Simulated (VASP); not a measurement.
## How a change of volume changes TiC (Fm-3m)

How do stress and energy of TiC follow a change of volume?

Program: VASP 6.6.1. Level of theory: PBEsol; plane waves and PAW (Ti_sv, C), in the first sound run; inputs show where later runs differ. Results are calculated unless marked as measured.

### Step 1. Set-up

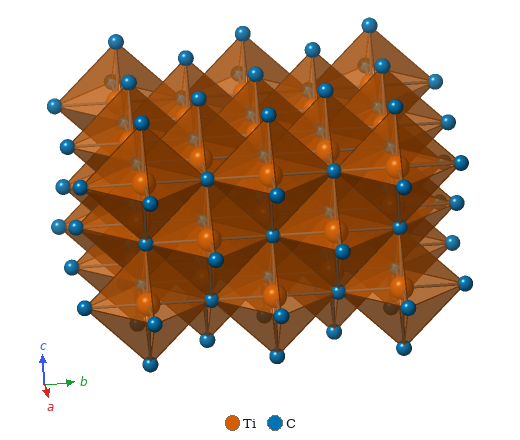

The starting structure, seen slightly off an axis (titanium orange, carbon blue). 2×2×1 cells are drawn. This picture shows the conventional cell, with its axes. Some periodic images of atoms are drawn too.

### Step 2. Relax the crystal, PBEsol

The series starts from the cell that this level prefers, so that zero strain is near zero stress.

This step took 2 runs in a row; the last is shown.

Level: PBEsol; plane waves and PAW (Ti_sv, C).

The input, INCAR:

```
SYSTEM = TiC
PREC = Accurate
ENCUT = 600
EDIFF = 1E-07
NELM = 120
ISMEAR = 1
SIGMA = 0.15
LREAL = .FALSE.
ALGO = Normal
GGA = PS
NBANDS = 14
LASPH = .TRUE.
LORBIT = 11
LWAVE = .FALSE.
LCHARG = .FALSE.
KPAR = 8
IBRION = 2
NSW = 40
ISIF = 3
EDIFFG = -0.005
POTIM = 0.4
```

The input, POSCAR:

```
TiC
1.0
    0.0000000000      2.1470886977      2.1470886977
    2.1470886977      0.0000000000      2.1470886977
    2.1470886977      2.1470886977      0.0000000000
Ti C
1 1
Direct
    0.0000000000      0.0000000000      0.0000000000
    0.5000000000      0.5000000000      0.5000000000
```

The input, KPOINTS:

```
Automatic mesh
0
Gamma
20 20 20
0 0 0
```

PAW data sets: Ti_sv and C (PBE family, release 64).

Command:

```console
$ mpirun -np 8 vasp_std
```

The log of the run:

```text
[banner, memory and clock lines left out]
running    8 mpi-ranks, on    1 nodes
[...]
|                                                                             |
|           W    W    AA    RRRRR   N    N  II  N    N   GGGG   !!!           |
|           W    W   A  A   R    R  NN   N  II  NN   N  G    G  !!!           |
|           W    W  A    A  R    R  N N  N  II  N N  N  G       !!!           |
|           W WW W  AAAAAA  RRRRR   N  N N  II  N  N N  G  GGG   !            |
|           WW  WW  A    A  R   R   N   NN  II  N   NN  G    G                |
|           W    W  A    A  R    R  N    N  II  N    N   GGGG   !!!           |
|                                                                             |
|     For optimal performance we recommend to set                             |
|       NCORE = 2 up to number-of-cores-per-socket                            |
|     NCORE specifies how many cores store one orbital (NPAR=cpu/NCORE).      |
|     This setting can greatly improve the performance of VASP for DFT.       |
[...]
|     You enforced a specific xc type in the INCAR file but a different       |
|     [... a line on the potential file left out ...]
|     I HOPE YOU KNOW WHAT YOU ARE DOING!                                     |
|                                                                             |

 LDA part: xc-table for (Slater+PW92), standard interpolation
 POSCAR, INCAR and KPOINTS ok, starting setup
[...]
entering main loop
       N       E                     dE             d eps       ncg     rms          rms(c)
DAV:   1     0.128758397856E+03    0.12876E+03   -0.89206E+03  7168   0.152E+03
DAV:   2    -0.161525327652E+02   -0.14491E+03   -0.13664E+03  7618   0.373E+02
DAV:   3    -0.247793462358E+02   -0.86268E+01   -0.83980E+01  9460   0.877E+01
DAV:   4    -0.251529872345E+02   -0.37364E+00   -0.37326E+00  8992   0.165E+01
[...]
DAV:  14    -0.198028185803E+02    0.54550E-06   -0.46293E-07  8934   0.840E-03    0.229E-03
DAV:  15    -0.198028184677E+02    0.11256E-06   -0.81612E-08  6444   0.475E-03    0.114E-03
DAV:  16    -0.198028184564E+02    0.11355E-07   -0.65489E-08  4194   0.303E-03
   1 F= -.19802818E+02 E0= -.19802883E+02  d E =-.198028E+02
[...]
reached required accuracy - stopping structural energy minimisation
```

Run time: 5.4 s. Hardware: 8 MPI ranks of Intel Xeon 6975P-C (Granite Rapids), shared host; peak memory 1.6 GiB.

Lines that name or quote the potential files are left out of all logs, and their timing lines are given in words.

From OUTCAR (step 2):

```text
  Total       -0.0007929     -0.0007929     -0.0007929     -0.0000000     -0.0000000     -0.0000000
  in kB       -0.0641755     -0.0641755     -0.0641755     -0.0000000     -0.0000000     -0.0000000
  external PRESSURE =      -0.0641755 kB  Pullay stress =       0.0000000 kB

 POSITION                                       TOTAL-FORCE (eV/Angst)
 -----------------------------------------------------------------------------------
      0.00000      0.00000      0.00000         0.000000      0.000000     -0.000000
      2.14709      2.14709      2.14709        -0.000000     -0.000000      0.000000
 -----------------------------------------------------------------------------------
    total drift:                                0.000000     -0.000000     -0.000000

  FREE ENERGIE OF THE ION-ELECTRON SYSTEM (eV)
  ---------------------------------------------------
  free  energy   TOTEN  =       -19.8028184564 eV

  energy  without entropy=      -19.8030115352  energy(sigma->0) =      -19.80288282

 reached required accuracy - stopping structural energy minimisation

[... 3 further parts left out ...]
[key lines of the parts left out:]
E-fermi :   9.6147
```

This run gave:

```
energy(sigma→0) of the program : -19.8029 eV
stress, compression positive   : xx, yy, zz -0.01, -0.01, -0.01 GPa
volume                         : 19.796 Å³
ionic steps                    : 1
```

### Step 3. Relax at fixed volume, PBEsol

One member in full: the volume is scaled by 0.98, and the cell is held.

Level: PBEsol; plane waves and PAW (Ti_sv, C).

INCAR, as its differences from that of step 2:

```diff
@@ -15,7 +15,8 @@
 LCHARG = .FALSE.
-KPAR = 8
+KPAR = 2
 IBRION = 2
 NSW = 40
-ISIF = 3
-EDIFFG = -0.005
+ISIF = 2
+EDIFFG = -0.004
 POTIM = 0.4
+MAXMIX = 40
```

The input, POSCAR:

```
TiC
1.0
    0.0000000000      2.1326782722      2.1326782722
    2.1326782722      0.0000000000      2.1326782722
    2.1326782722      2.1326782722      0.0000000000
Ti C
1 1
Direct
    0.0000000000      0.0000000000      0.0000000000
    0.5000000000      0.5000000000      0.5000000000
```

KPOINTS is that of step 2.

Command:

```console
$ mpirun -np 2 vasp_std
```

The log of the run:

```text
[banner, memory and clock lines left out]
running    2 mpi-ranks, on    1 nodes
[...]
[... a notice as in an earlier step ...]

 LDA part: xc-table for (Slater+PW92), standard interpolation
 POSCAR, INCAR and KPOINTS ok, starting setup
[...]
entering main loop
       N       E                     dE             d eps       ncg     rms          rms(c)
DAV:   1     0.128174559739E+03    0.12817E+03   -0.89152E+03  7190   0.153E+03
DAV:   2    -0.162152702897E+02   -0.14439E+03   -0.13593E+03  7552   0.376E+02
DAV:   3    -0.247437418248E+02   -0.85285E+01   -0.83315E+01  9596   0.873E+01
DAV:   4    -0.250916678267E+02   -0.34793E+00   -0.34768E+00  8798   0.161E+01
[...]
DAV:  13    -0.197955509355E+02    0.73321E-05   -0.14107E-05 10190   0.493E-02    0.483E-03
DAV:  14    -0.197955504259E+02    0.50964E-06   -0.46920E-07  8870   0.101E-02    0.286E-03
DAV:  15    -0.197955503544E+02    0.71408E-07   -0.10302E-07  6652   0.248E-03
   1 F= -.19795550E+02 E0= -.19795596E+02  d E =-.197956E+02
[...]
reached required accuracy - stopping structural energy minimisation
```

Run time: 14 s. Hardware: 2 MPI ranks; peak memory 0.38 GiB.

OUTCAR, selected parts (step 3):

```text
  Total        0.6761466      0.6761466      0.6761466     -0.0000000      0.0000000      0.0000000
  in kB       55.8399990     55.8399990     55.8399990     -0.0000000      0.0000000      0.0000000
  external PRESSURE =      55.8399990 kB  Pullay stress =       0.0000000 kB

 POSITION                                       TOTAL-FORCE (eV/Angst)
 -----------------------------------------------------------------------------------
      0.00000      0.00000      0.00000         0.000000     -0.000000      0.000000
      2.13268      2.13268      2.13268        -0.000000      0.000000     -0.000000
 -----------------------------------------------------------------------------------
    total drift:                                0.000000     -0.000000     -0.000000

  FREE ENERGIE OF THE ION-ELECTRON SYSTEM (eV)
  ---------------------------------------------------
  free  energy   TOTEN  =       -19.7955503544 eV

  energy  without entropy=      -19.7956878713  energy(sigma->0) =      -19.79559619

[... 2 parts as in an earlier step ...]

[... 2 further parts left out ...]
[key lines of the parts left out:]
E-fermi :   9.8605
```

Numbers from this step:

| Property | Result |
| --- | --- |
| energy(sigma→0) of the program | -19.7956 eV |
| stress, compression positive | xx, yy, zz 5.58, 5.58, 5.58 GPa |
| ionic steps | 1 |

### Step 4. The whole series

The other members went through these steps as far as the tables show, with the same cutoff and, step by step, the same mesh; 9 runs are not shown. The session took 0.12 core hours (wall time by ranks) on a shared machine.

| volume over the relaxed volume | volume (Å³/atom) | pressure (GPa) | energy above the unstrained row (meV/atom) |
| --- | --- | --- | --- |
| 0.940 | 9.304 | 18.612 | 33.507 |
| 0.960 | 9.502 | 11.780 | 14.557 |
| 0.980 | 9.700 | 5.584 | 3.643 |
| 0.990 | 9.799 | ? | ? |
| 1 | 9.898 | -0.006 | 0.000 |
| 1.010 | 9.997 | -2.602 | 0.690 |
| 1.020 | 10.096 | -5.076 | 2.941 |
| 1.040 | 10.294 | -9.664 | 11.839 |
| 1.060 | 10.492 | -13.797 | 26.131 |

### Step 5. Stress from the known rows

Fitting a cubic to the 8 known rows (u: logarithm of the volume ratio) gives pressure = − 448.1 u³ + 533.5 u² − 266.2 u − 0.009613 in GPa; the residuals are 0.0038 GPa r.m.s.

At u = -0.01005 this predicts 2.720 GPa.

### Step 6. Prediction against calculation

The calculation gives 2.724 GPa, so the prediction is 0.004 GPa too low.

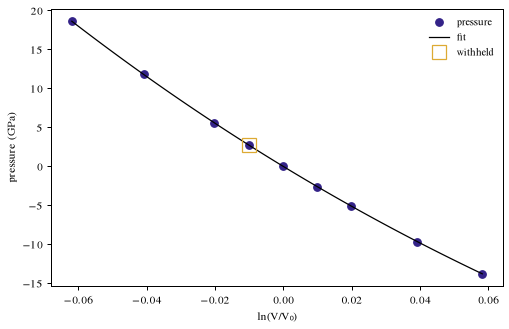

The rows, the fit and the withheld row.

A cubic of the pressure in ln(V/V₀) through all rows has the slope −B at V₀: B = 266 GPa, and its curvature gives B′ = 4.0.

### Step 7. Outcome

| Quantity | Value |
| --- | --- |
| error of the predicted pressure | -0.004 GPa |
| bulk modulus | 266 GPa |

**Reading.** The slope of the energy gives 0.20 GPa at the relaxed volume where the pressure column has -0.01 GPa, a mark of the finite basis or of the smearing. These are static values: temperature and zero-point motion are left out. In a metal the slopes also depend on mesh and smearing, which were held through the series.

[Lines on the potential files, build, host, timing and source positions are cut from VASP's logs without a mark.]

[Logs are printed without paths, hosts, clocks, repeated set-up lines and the standing remarks that a program may print on its own settings, such as how far it seeks lower states.]

[Hosts, paths, dates, database ids (printed as entryN), source tags and the programs' standing remarks are cut or masked in the printed files.]

[In band tables of VASP the shares of atoms and orbitals are scaled to a sum of 1 inside the atoms' spheres.]
